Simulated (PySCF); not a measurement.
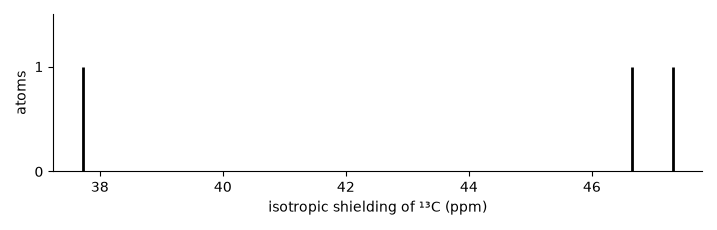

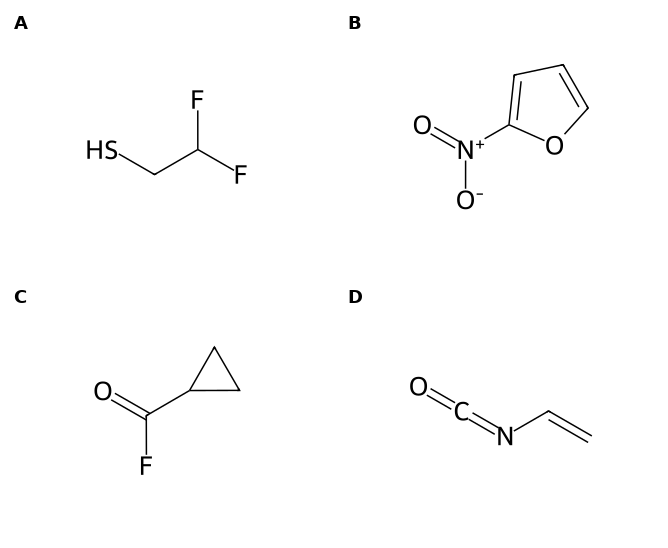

The sticks are computed shieldings of one of the molecules, for one fixed geometry (PBE0-D3(BJ)/def2-SVP) without averaging over rotations. Low shielding means a high chemical shift. Method: GIAO WP04/pcSseg-2 NMR shielding, non-relativistic, gas phase (PySCF 2.14.0).

Question: Which molecule gives this pattern?

Answer: D, `C=CN=C=O`. Its 3 C atoms give lines at 37.7, 46.6, 47.3 ppm.

Run times: 4 timed runs behind this (WP04/pcSseg-2 NMR shielding; inputs of 8 to 11 atoms) took 14 to 49 s of wall time each, on one thread of Arm Neoverse V1 or Arm Neoverse V2. The hosts were shared, so the times are rough.
